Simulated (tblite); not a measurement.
# Geometry relaxation of C₅H₁₂S₂Si (part 1 of 2)

- system: C₅H₁₂S₂Si, SMILES CSC1([SiH2]S)CCC1
- method: GFN2-xTB geometry optimisation, gas phase (tblite 0.8.0)

It belongs to a series of runs on one base structure; here: constitutional isomer.

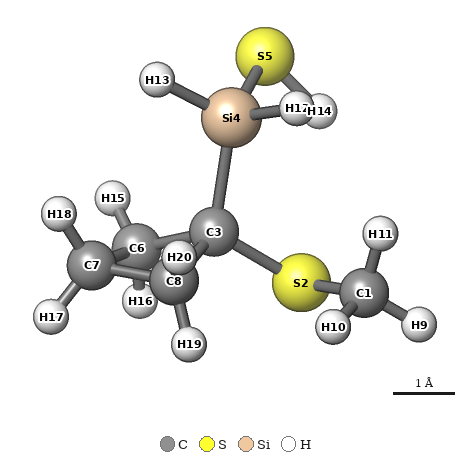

Figure 1. The starting structure (ball-and-stick view, seen at a tilt; atoms are numbered from 1 in the order of the input).

Input file
```
{"job": {"kind": "relax", "xc": "GFN2-xTB", "basis": "xTB"}, "charge": 0, "multiplicity": 1}
C      2.619100     0.432500    -0.045100
S      1.319800     0.323900    -1.320900
C     -0.130800    -0.033000    -0.232100
Si    -0.804400     1.531100     0.727300
S     -1.316700     3.079000    -0.641300
C     -1.243300    -0.781100    -1.053000
C     -1.387800    -1.753000     0.130300
C      0.025800    -1.326100     0.600500
H      3.577100     0.610400    -0.532400
H      2.682800    -0.494300     0.530800
H      2.415800     1.264600     0.636400
H      0.240700     2.037300     1.655000
H     -2.011900     1.178900     1.544300
H     -0.194900     2.985300    -1.388800
H     -2.151600    -0.220000    -1.305700
H     -0.894100    -1.282400    -1.950400
H     -1.497300    -2.807000    -0.131200
H     -2.188600    -1.493100     0.834300
H      0.794600    -2.021600     0.253300
H      0.140600    -1.220500     1.685600
```

The first line tells a small driver script what to run in tblite; the rest is the geometry in Å.

Command:
```bash
OMP_NUM_THREADS=1 python <driver script> task.json out
```

Log
```
step      E/eV     max force
  0    -681.50156    1.024
  1    -681.56522    0.635
  2    -681.60683    0.441
  3    -681.62378    0.424
  4    -681.64128    0.272
  5    -681.64741    0.160
  6    -681.65131    0.153
  7    -681.65396    0.151
  8    -681.65732    0.158
  9    -681.66021    0.116
 10    -681.66240    0.098
 11    -681.66371    0.070
 12    -681.66461    0.057
 13    -681.66541    0.062
 14    -681.66616    0.058
 15    -681.66677    0.048
 16    -681.66726    0.046
 17    -681.66774    0.053
 18    -681.66832    0.062
 19    -681.66895    0.059
 20    -681.66950    0.050
 21    -681.66998    0.058
 22    -681.67052    0.066
 23    -681.67127    0.100
 24    -681.67225    0.108
 25    -681.67325    0.077
 26    -681.67405    0.062
 27    -681.67477    0.082
 28    -681.67570    0.091
 29    -681.67697    0.119
 30    -681.67840    0.113
 31    -681.67969    0.084
 32    -681.68072    0.074
 33    -681.68155    0.067
 34    -681.68230    0.077
 35    -681.68290    0.059
 36    -681.68261    0.170
 37    -681.68373    0.047
 38    -681.68402    0.033
 39    -681.68456    0.039
 40    -681.68473    0.038
 41    -681.68507    0.034
 42    -681.68525    0.025
 43    -681.68540    0.024
 44    -681.68550    0.021
 45    -681.68560    0.024
 46    -681.68571    0.024
 47    -681.68581    0.023
 48    -681.68589    0.023
 49    -681.68597    0.017
 50    -681.68604    0.023
 51    -681.68614    0.026
 52    -681.68623    0.026
 53    -681.68632    0.021
 54    -681.68640    0.023
 55    -681.68651    0.034
 56    -681.68665    0.034
 57    -681.68681    0.034
 58    -681.68697    0.033
 59    -681.68715    0.038
 60    -681.68738    0.055
 61    -681.68765    0.055
 62    -681.68794    0.038
 63    -681.68820    0.032
 64    -681.68840    0.030
 65    -681.68854    0.038
 66    -681.68867    0.032
 67    -681.68883    0.032
 68    -681.68901    0.034
 69    -681.68922    0.032
 70    -681.68943    0.036
 71    -681.68963    0.040
 72    -681.68984    0.037
 73    -681.69009    0.038
 74    -681.69039    0.040
 75    -681.69069    0.036
 76    -681.69097    0.044
 77    -681.69125    0.049
 78    -681.69162    0.061
 79    -681.69201    0.044
 80    -681.69249    0.031
 81    -681.69260    0.036
 82    -681.69283    0.030
 83    -681.69302    0.031
 84    -681.69321    0.024
 85    -681.69334    0.022
 86    -681.69345    0.022
 87    -681.69356    0.046
 88    -681.69371    0.035
 89    -681.69390    0.031
 90    -681.69419    0.027
 91    -681.69434    0.031
 92    -681.69466    0.030
 93    -681.69483    0.026
 94    -681.69499    0.025
 95    -681.69514    0.026
 96    -681.69531    0.021
 97    -681.69544    0.017
 98    -681.69551    0.016
 99    -681.69555    0.016
100    -681.69559    0.015
101    -681.69565    0.014
102    -681.69571    0.013
103    -681.69575    0.016
104    -681.69578    0.010
105    -681.69579    0.009
```

Trajectory as extended XYZ (Å, eV, eV/Å), 24 of the 106 frames kept, from step=0 to step=105
```
20
Properties=species:S:1:pos:R:3:forces:R:3 step=0 energy=-681.50156
C     2.6191    0.4325   -0.0451    0.1420   0.1310   0.2860
S     1.3198    0.3239   -1.3209    0.1330   0.1380   0.5260
C    -0.1308   -0.0330   -0.2321   -0.3910  -0.4490  -0.5870
Si   -0.8044    1.5311    0.7273    0.2020  -0.8620   0.5150
S    -1.3167    3.0790   -0.6413    0.3470   0.0470  -0.3650
C    -1.2433   -0.7811   -1.0530   -0.4350   0.4450   0.7830
C    -1.3878   -1.7530    0.1303    0.4010  -0.1910  -0.0600
C     0.0258   -1.3261    0.6005   -0.6880   0.0200   0.5060
H     3.5771    0.6104   -0.5324   -0.2020  -0.0420  -0.1220
H     2.6828   -0.4943    0.5308   -0.1270   0.1140  -0.2070
H     2.4158    1.2646    0.6364   -0.0500  -0.1570  -0.2020
H     0.2407    2.0373    1.6550   -0.2370  -0.1480  -0.2860
H    -2.0119    1.1789    1.5443    0.5390   0.1940  -0.5550
H    -0.1949    2.9853   -1.3888   -0.4380  -0.0170   0.2700
H    -2.1516   -0.2200   -1.3057    0.2740   0.0470   0.0350
H    -0.8941   -1.2824   -1.9504    0.2660   0.1150   0.0330
H    -1.4973   -2.8070   -0.1312    0.0170   0.0660   0.0040
H    -2.1886   -1.4931    0.8343    0.3260   0.0960  -0.2130
H     0.7946   -2.0216    0.2533   -0.1100   0.2780  -0.1900
H     0.1406   -1.2205    1.6856    0.0320   0.1750  -0.1710
20
Properties=species:S:1:pos:R:3:forces:R:3 step=5 energy=-681.64741
C     2.6246    0.4391   -0.0268   -0.0540   0.0190   0.0200
S     1.3206    0.3385   -1.2813   -0.0870   0.0190  -0.0760
C    -0.1505   -0.0586   -0.2393    0.0460   0.0160  -0.0020
Si   -0.7727    1.4695    0.7207   -0.0030   0.1480  -0.0230
S    -1.3023    3.0525   -0.6311    0.0130  -0.1000   0.0260
C    -1.2634   -0.7773   -1.0291    0.0520   0.0970   0.0200
C    -1.3830   -1.7690    0.1292   -0.0310   0.0130   0.0300
C    -0.0022   -1.3243    0.6173    0.0020  -0.0170   0.0300
H     3.5599    0.6081   -0.5525   -0.0650   0.0040  -0.0200
H     2.6719   -0.4967    0.5210    0.0110   0.0030   0.0380
H     2.4112    1.2697    0.6375    0.0690   0.0120   0.0770
H     0.2306    2.0175    1.6302    0.1300  -0.0930  -0.0110
H    -1.9757    1.1902    1.4906   -0.0390  -0.0580  -0.1030
H    -0.2122    2.9776   -1.3808   -0.0270  -0.0390  -0.0090
H    -2.1441   -0.1976   -1.2984   -0.0080   0.0320   0.0580
H    -0.8731   -1.2528   -1.9240    0.0630  -0.0010  -0.1120
H    -1.4938   -2.8165   -0.1358   -0.0030  -0.0470   0.0010
H    -2.1654   -1.4836    0.8239   -0.1140  -0.0260   0.0850
H     0.7749   -1.9828    0.2365    0.0890  -0.0300  -0.0330
H     0.1394   -1.1928    1.6892   -0.0440   0.0500   0.0030
20
Properties=species:S:1:pos:R:3:forces:R:3 step=9 energy=-681.66021
C     2.6141    0.4430   -0.0226    0.0050   0.0050  -0.0120
S     1.3097    0.3463   -1.2827    0.0530   0.0270   0.0680
C    -0.1478   -0.0578   -0.2359   -0.0320  -0.0030   0.0100
Si   -0.7627    1.4751    0.7197    0.0290  -0.0660   0.0300
S    -1.3034    3.0369   -0.6303   -0.0560   0.0690  -0.0560
C    -1.2594   -0.7705   -1.0271   -0.0430  -0.0610   0.0070
C    -1.3886   -1.7687    0.1328    0.0380   0.0140  -0.0230
C    -0.0026   -1.3261    0.6198    0.0120   0.0440  -0.0280
H     3.5424    0.6086   -0.5602   -0.0050   0.0090  -0.0100
H     2.6703   -0.4939    0.5252   -0.0320   0.0260  -0.0140
H     2.4236    1.2723    0.6526   -0.0010  -0.0140  -0.0060
H     0.2582    1.9936    1.6244    0.0910  -0.0460   0.0210
H    -1.9781    1.1798    1.4585   -0.0520  -0.0350  -0.0180
H    -0.2184    2.9663   -1.3834    0.0200  -0.0390  -0.0450
H    -2.1417   -0.1866   -1.2853    0.0260   0.0030   0.0020
H    -0.8626   -1.2400   -1.9303   -0.0700   0.0560   0.0740
H    -1.4941   -2.8199   -0.1348   -0.0070   0.0760   0.0140
H    -2.1779   -1.4903    0.8329    0.0690  -0.0420  -0.0800
H     0.7828   -1.9783    0.2326   -0.0530   0.0110   0.0850
H     0.1311   -1.1791    1.6911    0.0080  -0.0340  -0.0180
20
Properties=species:S:1:pos:R:3:forces:R:3 step=14 energy=-681.66616
C     2.6133    0.4473   -0.0197    0.0060   0.0070   0.0000
S     1.3089    0.3573   -1.2753   -0.0060   0.0180  -0.0190
C    -0.1496   -0.0550   -0.2341    0.0060   0.0100   0.0020
Si   -0.7576    1.4757    0.7230   -0.0210   0.0030   0.0370
S    -1.3063    3.0346   -0.6367    0.0490  -0.0010  -0.0050
C    -1.2629   -0.7666   -1.0227    0.0090   0.0370  -0.0070
C    -1.3841   -1.7672    0.1310   -0.0190   0.0000   0.0000
C    -0.0028   -1.3205    0.6213   -0.0070  -0.0260   0.0230
H     3.5366    0.6112   -0.5662    0.0200  -0.0020   0.0270
H     2.6630   -0.4906    0.5256    0.0060   0.0040  -0.0080
H     2.4293    1.2740    0.6597    0.0080   0.0080  -0.0100
H     0.2881    1.9677    1.6227   -0.0370  -0.0380  -0.0240
H    -1.9877    1.1675    1.4381    0.0300   0.0110  -0.0030
H    -0.2222    2.9511   -1.3946   -0.0320  -0.0280  -0.0180
H    -2.1418   -0.1785   -1.2780   -0.0280   0.0090   0.0170
H    -0.8710   -1.2280   -1.9271   -0.0130  -0.0120  -0.0400
H    -1.4929   -2.8154   -0.1362    0.0350  -0.0180  -0.0350
H    -2.1746   -1.4981    0.8268   -0.0250   0.0210   0.0340
H     0.7807   -1.9776    0.2469    0.0330  -0.0150  -0.0030
H     0.1285   -1.1782    1.6923   -0.0120   0.0120   0.0320
20
Properties=species:S:1:pos:R:3:forces:R:3 step=18 energy=-681.66832
C     2.6155    0.4510   -0.0193   -0.0100   0.0030  -0.0100
S     1.3082    0.3670   -1.2741    0.0000  -0.0080   0.0060
C    -0.1490   -0.0535   -0.2317    0.0020  -0.0290  -0.0150
Si   -0.7591    1.4754    0.7260    0.0130  -0.0290  -0.0530
S    -1.2985    3.0339   -0.6370   -0.0020   0.0180   0.0260
C    -1.2647   -0.7598   -1.0221   -0.0090  -0.0390   0.0090
C    -1.3846   -1.7660    0.1294    0.0140   0.0040   0.0090
C    -0.0033   -1.3207    0.6256    0.0050   0.0150  -0.0200
H     3.5413    0.6122   -0.5623    0.0050  -0.0030   0.0130
H     2.6601   -0.4886    0.5235    0.0070   0.0100   0.0000
H     2.4326    1.2779    0.6599    0.0120   0.0040   0.0000
H     0.2948    1.9474    1.6196    0.0000   0.0160   0.0410
H    -1.9892    1.1638    1.4324   -0.0250   0.0110   0.0380
H    -0.2281    2.9348   -1.4086    0.0100  -0.0410  -0.0350
H    -2.1479   -0.1724   -1.2705    0.0280   0.0010   0.0280
H    -0.8817   -1.2229   -1.9315   -0.0090   0.0320   0.0100
H    -1.4841   -2.8146   -0.1457   -0.0050   0.0370   0.0020
H    -2.1753   -1.4981    0.8282    0.0060  -0.0320  -0.0190
H     0.7838   -1.9792    0.2565   -0.0130   0.0220   0.0040
H     0.1242   -1.1768    1.6988   -0.0270   0.0080  -0.0330
20
Properties=species:S:1:pos:R:3:forces:R:3 step=23 energy=-681.67127
C     2.6178    0.4570   -0.0200    0.0040  -0.0040   0.0090
S     1.3091    0.3742   -1.2748    0.0400  -0.0210  -0.0050
C    -0.1468   -0.0555   -0.2357   -0.0040   0.0410   0.0170
Si   -0.7602    1.4687    0.7224    0.0040   0.0280   0.0960
S    -1.2801    3.0403   -0.6304    0.0270   0.0180  -0.0220
C    -1.2680   -0.7572   -1.0194    0.0050   0.0380  -0.0220
C    -1.3811   -1.7657    0.1278   -0.0190  -0.0170  -0.0370
C    -0.0034   -1.3173    0.6257   -0.0070  -0.0150   0.0040
H     3.5500    0.6127   -0.5542   -0.0290   0.0010  -0.0300
H     2.6585   -0.4833    0.5218   -0.0060   0.0090   0.0170
H     2.4400    1.2854    0.6593   -0.0090  -0.0080  -0.0050
H     0.2937    1.9266    1.6289   -0.0340   0.0040   0.0040
H    -1.9925    1.1668    1.4387    0.0430   0.0140  -0.0280
H    -0.2391    2.8953   -1.4387   -0.0290  -0.0360   0.0030
H    -2.1495   -0.1627   -1.2501   -0.0270   0.0160  -0.0050
H    -0.8988   -1.2093   -1.9381    0.0100  -0.0150  -0.0160
H    -1.4751   -2.8092   -0.1585   -0.0050  -0.0590   0.0060
H    -2.1757   -1.5102    0.8254   -0.0040  -0.0120   0.0060
H     0.7864   -1.9764    0.2685    0.0230  -0.0100  -0.0160
H     0.1098   -1.1695    1.6982    0.0170   0.0270   0.0220
20
Properties=species:S:1:pos:R:3:forces:R:3 step=27 energy=-681.67477
C     2.6213    0.4637   -0.0172   -0.0150  -0.0130  -0.0100
S     1.3171    0.3748   -1.2759   -0.0460  -0.0200   0.0280
C    -0.1446   -0.0494   -0.2378   -0.0190  -0.0320   0.0230
Si   -0.7573    1.4702    0.7323    0.0280   0.0130  -0.0330
S    -1.2479    3.0508   -0.6229    0.0080   0.0050   0.0090
C    -1.2718   -0.7459   -1.0194   -0.0190  -0.0140   0.0090
C    -1.3781   -1.7708    0.1171    0.0010   0.0090   0.0110
C    -0.0049   -1.3129    0.6244   -0.0060  -0.0110   0.0070
H     3.5517    0.6139   -0.5560   -0.0100  -0.0060  -0.0030
H     2.6545   -0.4748    0.5277    0.0210   0.0060   0.0230
H     2.4471    1.2949    0.6598   -0.0190  -0.0020  -0.0240
H     0.2896    1.9044    1.6506    0.0380   0.0430   0.0580
H    -1.9911    1.1735    1.4408   -0.0240  -0.0100  -0.0050
H    -0.2613    2.8285   -1.4789   -0.0030  -0.0360  -0.0050
H    -2.1560   -0.1446   -1.2242   -0.0100  -0.0190  -0.0460
H    -0.9174   -1.1907   -1.9484    0.0020   0.0300   0.0060
H    -1.4674   -2.8166   -0.1720    0.0490   0.0370  -0.0290
H    -2.1756   -1.5344    0.8191    0.0010   0.0240  -0.0110
H     0.7924   -1.9716    0.2805    0.0010   0.0210  -0.0020
H     0.0947   -1.1523    1.6975    0.0240  -0.0260  -0.0060
20
Properties=species:S:1:pos:R:3:forces:R:3 step=32 energy=-681.68072
C     2.6190    0.4653   -0.0163   -0.0180   0.0070  -0.0030
S     1.3100    0.3596   -1.2690    0.0210   0.0000  -0.0360
C    -0.1519   -0.0451   -0.2299    0.0090   0.0620   0.0020
Si   -0.7411    1.4809    0.7490   -0.0140  -0.0060   0.0610
S    -1.1926    3.0677   -0.6124    0.0510  -0.0280  -0.0090
C    -1.2830   -0.7329   -1.0169    0.0260   0.0230   0.0120
C    -1.3744   -1.7755    0.1052    0.0070   0.0150   0.0040
C    -0.0092   -1.3101    0.6254    0.0110   0.0340   0.0040
H     3.5456    0.6115   -0.5634   -0.0160  -0.0140   0.0100
H     2.6607   -0.4615    0.5486    0.0040   0.0030  -0.0160
H     2.4439    1.3071    0.6466   -0.0130   0.0160  -0.0150
H     0.2882    1.9014    1.7036   -0.0310  -0.0110  -0.0560
H    -1.9896    1.1830    1.4386    0.0210   0.0030  -0.0230
H    -0.2984    2.7214   -1.5294   -0.0190  -0.0020   0.0090
H    -2.1707   -0.1321   -1.2132    0.0040  -0.0280   0.0270
H    -0.9359   -1.1555   -1.9591    0.0340   0.0010   0.0270
H    -1.4373   -2.8168   -0.2031   -0.0160   0.0130  -0.0140
H    -2.1770   -1.5571    0.8060   -0.0160  -0.0240   0.0020
H     0.8011   -1.9568    0.2896   -0.0200  -0.0030  -0.0210
H     0.0876   -1.1437    1.6971   -0.0240  -0.0610   0.0340
20
Properties=species:S:1:pos:R:3:forces:R:3 step=37 energy=-681.68373
C     2.6146    0.4692   -0.0171    0.0130   0.0080  -0.0100
S     1.3094    0.3548   -1.2716   -0.0060  -0.0030   0.0120
C    -0.1516   -0.0344   -0.2247    0.0180  -0.0400   0.0180
Si   -0.7358    1.4845    0.7627   -0.0080   0.0050  -0.0440
S    -1.1518    3.0706   -0.6082    0.0070   0.0240  -0.0090
C    -1.2839   -0.7208   -1.0114    0.0010   0.0050   0.0060
C    -1.3704   -1.7740    0.0999   -0.0060  -0.0040  -0.0050
C    -0.0103   -1.3028    0.6282   -0.0140  -0.0350   0.0090
H     3.5411    0.6082   -0.5644    0.0190   0.0120  -0.0110
H     2.6620   -0.4531    0.5549   -0.0350   0.0060  -0.0060
H     2.4404    1.3182    0.6369   -0.0150   0.0040  -0.0130
H     0.2874    1.8928    1.7208    0.0270   0.0160   0.0170
H    -1.9903    1.1863    1.4333   -0.0390  -0.0070   0.0190
H    -0.3219    2.6609   -1.5576    0.0060  -0.0110   0.0040
H    -2.1782   -0.1285   -1.1978   -0.0010   0.0220   0.0120
H    -0.9389   -1.1343   -1.9581    0.0340   0.0020   0.0170
H    -1.4236   -2.8112   -0.2237   -0.0040   0.0030  -0.0010
H    -2.1803   -1.5756    0.7990    0.0060  -0.0050  -0.0020
H     0.8009   -1.9480    0.2921    0.0000   0.0070  -0.0130
H     0.0763   -1.1521    1.7038   -0.0030  -0.0100  -0.0020
20
Properties=species:S:1:pos:R:3:forces:R:3 step=41 energy=-681.68507
C     2.6145    0.4732   -0.0203   -0.0100   0.0060  -0.0090
S     1.3074    0.3485   -1.2712   -0.0090   0.0000   0.0050
C    -0.1499   -0.0329   -0.2165   -0.0210   0.0100   0.0130
Si   -0.7340    1.4884    0.7682   -0.0010   0.0070   0.0240
S    -1.1202    3.0786   -0.6082    0.0020   0.0020   0.0020
C    -1.2841   -0.7125   -1.0063    0.0000  -0.0130   0.0050
C    -1.3696   -1.7753    0.0951   -0.0040  -0.0160   0.0030
C    -0.0130   -1.3051    0.6311    0.0080  -0.0060  -0.0060
H     3.5423    0.6085   -0.5674   -0.0030   0.0050   0.0080
H     2.6554   -0.4455    0.5582   -0.0060   0.0150  -0.0040
H     2.4340    1.3268    0.6262    0.0100   0.0050  -0.0080
H     0.2870    1.8931    1.7349   -0.0170  -0.0020  -0.0170
H    -1.9952    1.1894    1.4336    0.0180   0.0120  -0.0160
H    -0.3374    2.6176   -1.5741    0.0090  -0.0010   0.0010
H    -2.1813   -0.1215   -1.1860    0.0300   0.0140  -0.0080
H    -0.9329   -1.1193   -1.9536   -0.0080   0.0110  -0.0020
H    -1.4163   -2.8090   -0.2387   -0.0120  -0.0170  -0.0060
H    -2.1818   -1.5888    0.7943   -0.0040   0.0040   0.0050
H     0.8014   -1.9426    0.2899    0.0080  -0.0270   0.0120
H     0.0687   -1.1609    1.7077    0.0070  -0.0090  -0.0020
20
Properties=species:S:1:pos:R:3:forces:R:3 step=46 energy=-681.68571
C     2.6121    0.4764   -0.0233    0.0050   0.0090   0.0120
S     1.3034    0.3483   -1.2701   -0.0100   0.0060  -0.0100
C    -0.1510   -0.0346   -0.2111    0.0170  -0.0110  -0.0120
Si   -0.7343    1.4904    0.7695    0.0060  -0.0150  -0.0080
S    -1.1163    3.0804   -0.6083    0.0060  -0.0070  -0.0030
C    -1.2829   -0.7132   -1.0036    0.0010   0.0080  -0.0030
C    -1.3707   -1.7789    0.0951    0.0020   0.0060   0.0000
C    -0.0128   -1.3104    0.6317   -0.0010  -0.0040   0.0050
H     3.5415    0.6102   -0.5673   -0.0020  -0.0030  -0.0150
H     2.6507   -0.4405    0.5572    0.0030  -0.0030   0.0100
H     2.4342    1.3309    0.6217   -0.0030   0.0230   0.0040
H     0.2865    1.8959    1.7330    0.0060   0.0070   0.0110
H    -1.9959    1.1922    1.4307   -0.0100   0.0070   0.0040
H    -0.3345    2.6148   -1.5732    0.0070   0.0030   0.0020
H    -2.1748   -0.1162   -1.1866   -0.0120  -0.0020   0.0030
H    -0.9296   -1.1158   -1.9516   -0.0020  -0.0070  -0.0080
H    -1.4207   -2.8123   -0.2409   -0.0060   0.0060   0.0020
H    -2.1821   -1.5900    0.7949    0.0010  -0.0060   0.0010
H     0.8019   -1.9487    0.2908   -0.0070  -0.0050   0.0000
H     0.0702   -1.1682    1.7085   -0.0020  -0.0120   0.0050
20
Properties=species:S:1:pos:R:3:forces:R:3 step=50 energy=-681.68604
C     2.6103    0.4810   -0.0235    0.0060   0.0050  -0.0050
S     1.3012    0.3490   -1.2709    0.0160  -0.0060   0.0150
C    -0.1487   -0.0370   -0.2090   -0.0140   0.0040   0.0050
Si   -0.7322    1.4886    0.7709    0.0010   0.0060   0.0110
S    -1.1074    3.0798   -0.6081    0.0040  -0.0120  -0.0030
C    -1.2822   -0.7115   -1.0026   -0.0060  -0.0110  -0.0010
C    -1.3711   -1.7797    0.0939   -0.0070  -0.0020   0.0020
C    -0.0129   -1.3145    0.6329    0.0010  -0.0030  -0.0110
H     3.5388    0.6102   -0.5703    0.0020   0.0050  -0.0050
H     2.6487   -0.4350    0.5593   -0.0060   0.0200   0.0080
H     2.4335    1.3397    0.6173    0.0030  -0.0030  -0.0050
H     0.2858    1.8991    1.7365   -0.0030  -0.0080   0.0010
H    -1.9978    1.1972    1.4294    0.0070   0.0020  -0.0040
H    -0.3326    2.6072   -1.5752    0.0080   0.0040   0.0020
H    -2.1739   -0.1135   -1.1848    0.0010  -0.0070   0.0080
H    -0.9291   -1.1130   -1.9516   -0.0080  -0.0040   0.0020
H    -1.4236   -2.8123   -0.2442    0.0050   0.0030  -0.0050
H    -2.1822   -1.5939    0.7946   -0.0060   0.0100   0.0020
H     0.8006   -1.9537    0.2917    0.0030  -0.0080  -0.0070
H     0.0696   -1.1770    1.7107   -0.0070   0.0040  -0.0110
```

Run time: the GFN2-xTB geometry optimisation behind this (20 atoms in its input) took 1.8 s of wall time on one thread of Arm Neoverse N1, with a peak memory of 0.18 GiB. The host was shared with other jobs.
